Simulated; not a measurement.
## Calibrating SPW92/def2-TZVPP on Si-containing radicals

The atomisation energy (no zero-point term) in kJ/mol of 6 Si-containing radicals: x at SPW92/def2-TZVPP, y at CCSD(T)/CBS estimate. Shapes, held fixed at every level: PBE0-D4/def2-TZVP. Flexible molecules stand in one conformer, not always the lowest. Programs: an electronic-structure code.

```
                         molecule  x (kJ/mol)  y (kJ/mol)
  Si2H5O2 (SMILES O[SiH2]O[SiH2])        3505        3126
  CH7OSi2 (SMILES O[SiH2]C[SiH2])        4136        3698
CH8NSi2 (SMILES CN([SiH2])[SiH3])        4370           ?
                    Si(CH3)(NH2)2        4407        3868
        C2H8NSi (SMILES CC[SiH]N)        4824        4264
 CH7O2Si2 (SMILES O[SiH]C[SiH2]O)        4845        4284
```

Question: Fit y = c + s·x to the known rows and predict y for CH8NSi2.

Answer: 
1. Means of the 5 rows: x = 4343.40, y = 3848.0.
2. Σ(Δx)² = 1232553, Σ(Δx·Δy) = 1056334, so the slope is 1056334/1232553 = 0.85703.
3. Intercept: 3848.0 − (0.85703) × 4343.40 = 125.6. The largest residual of the fit is 35.
4. CH8NSi2: 125.6 + 0.85703 × 4370 = 3871 kJ/mol.

CCSD(T)/CBS estimate gives 3898 kJ/mol, so the prediction is off by -27 kJ/mol, within the largest residual. Uncorrected, SPW92/def2-TZVPP misses it by +472 kJ/mol, and the other rows by 495 on average. The line removes about 90 % of this miss. Left out in turn, the other rows are missed by 22 kJ/mol on average, so much of the error is systematic among these molecules. Open shells run unrestricted. The CBS estimate extrapolates MP2 from def2-TZVPP and def2-QZVPP and adds CCSD(T) − MP2 in the triple-zeta set, cores frozen.

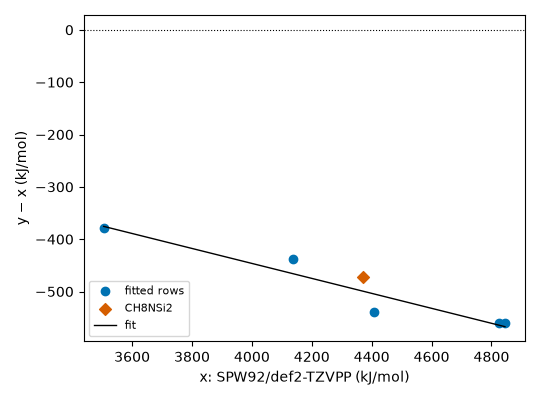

The correction y − x against x, with the fitted line and the withheld molecule.

Timing: 6 of the runs behind this (inputs of 9 to 12 atoms) took 1.1 to 8 s of wall time each (median 1.7 s), on 2 to 4 threads of Arm Neoverse V1 or Intel Xeon Platinum 8488C (where recorded), plus one NVIDIA H100 GPU for one of the runs. Some hosts and some GPUs were shared, so the times are rough. The program was a development build.
